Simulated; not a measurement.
**CH2CuFO (SMILES F/C=[O+]/[CuH-]): density, localisation and related maps**

The calculation's input:

```
crystal:
  periodic: [false, false, false]
  atoms:
    - symbol: C
      position_ang: [-0.466332, 0.476449, 0.483482]
    - symbol: Cu
      position_ang: [1.107616, -0.789827, -1.645108]
    - symbol: F
      position_ang: [-1.617692, 0.175279, -0.050881]
    - symbol: O
      position_ang: [0.577092, 0.175076, -0.010479]
    - symbol: H
      position_ang: [-0.578798, 1.033240, 1.429779]
    - symbol: H
      position_ang: [1.529563, -1.516715, -2.876303]
basis:
  gaussian:
    orbitals: def2-TZVPD
hamiltonian:
  xc: {name: PBE0}
output:
  forces: true
  orbitals: {seedname: orbitals}
```

Command:

```sh
dft run input.yaml --threads 1 --pin off --max-ram 2610MiB --events-out events.jsonl --progress --plain --runs-dir runs
```

Geometry: PBE0-D3(BJ)/def2-SVP.

These are results of isolated molecule in a Gaussian basis; Kohn-Sham density functional theory, functional PBE0, not measurements.

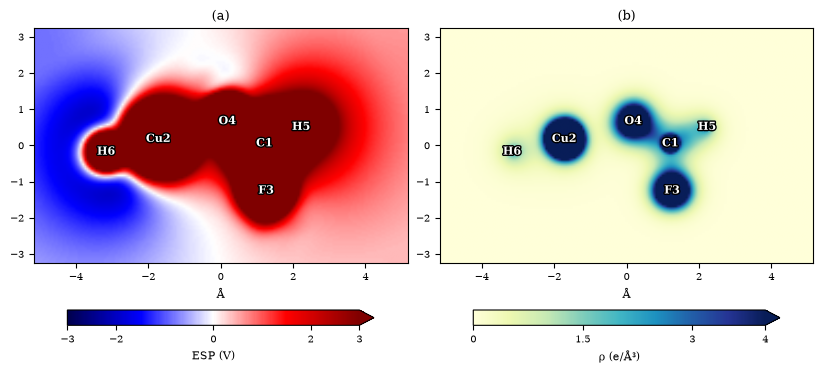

Figure 1. (a) molecular electrostatic potential; (b) total electron density on the molecular plane.

Question: Describe what can be read from this map.

Answer: Atoms in the plane: C, Cu, F, O and H.
C–O (1.19 Å): the density is about 3.5 e/Å³ at the midpoint.
C–F (1.30 Å): ρ is about 2.6 e/Å³ halfway.
Cu–O (1.97 Å): ρ at the midpoint is about 0.5 e/Å³.
C–H (1.10 Å): ρ at the midpoint is about 2.1 e/Å³.
Cu–H (1.49 Å): the density is about 1.4 e/Å³ at the midpoint.
In this plane, outside the dense part of the molecule, the potential is most negative (−1.9 V) near H6.

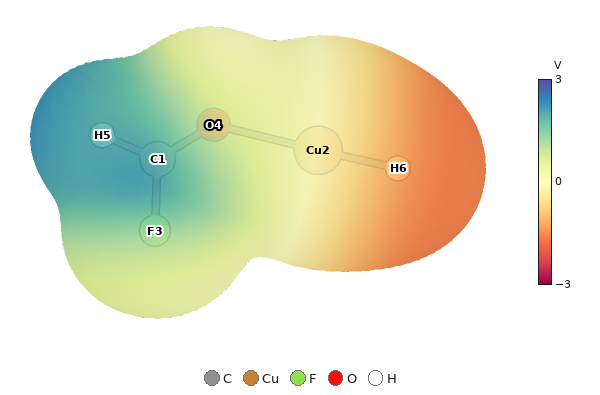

Figure 2. The electrostatic potential painted on the density surface at 0.001 e/bohr³, seen across its widest extent; red is negative and blue positive.

Question: Where is the surface potential most negative and most positive?

Answer: The most negative region (about −1.6 V) lies over H6, the most positive (about +2.3 V) over H5.

Question: How polar is the molecule by this calculation?

Answer: Its dipole moment is 6.84 D.

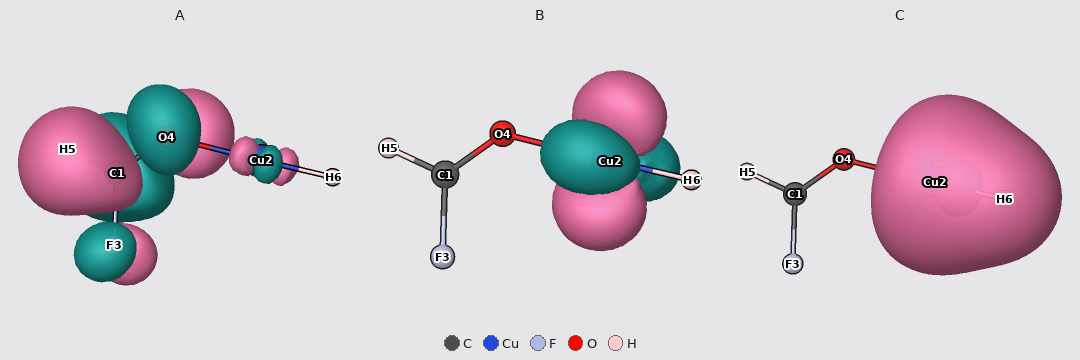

Figure 3. Three frontier orbitals at ±0.1 Å⁻³ᐟ² (teal and pink are the two phases), in no order.

Question: Order the three orbitals by energy and name them.

Answer: B is the HOMO−1 (−7.28 eV). By Hirshfeld shares it lies mainly on Cu2 (about 100 %). C is the HOMO (−5.94 eV). It lies mainly on Cu2 (about 75 %) and H6 (about 25 %). A is the LUMO (−2.46 eV). By Hirshfeld shares it lies mainly on C1 (about 50 %), O4 (about 25 %), F3 (about 10 %) and H5 (about 10 %); it changes sign across the molecular plane (π type); π-antibonding (a node) across C1–O4.

Question: What is the HOMO–LUMO gap?

Answer: 3.48 eV between the orbital energies.

Time and hardware: the run behind this (6 atoms in its input) took 21 s of wall time on one thread of AMD EPYC (Zen 3). The host was shared, and the program was a development build.
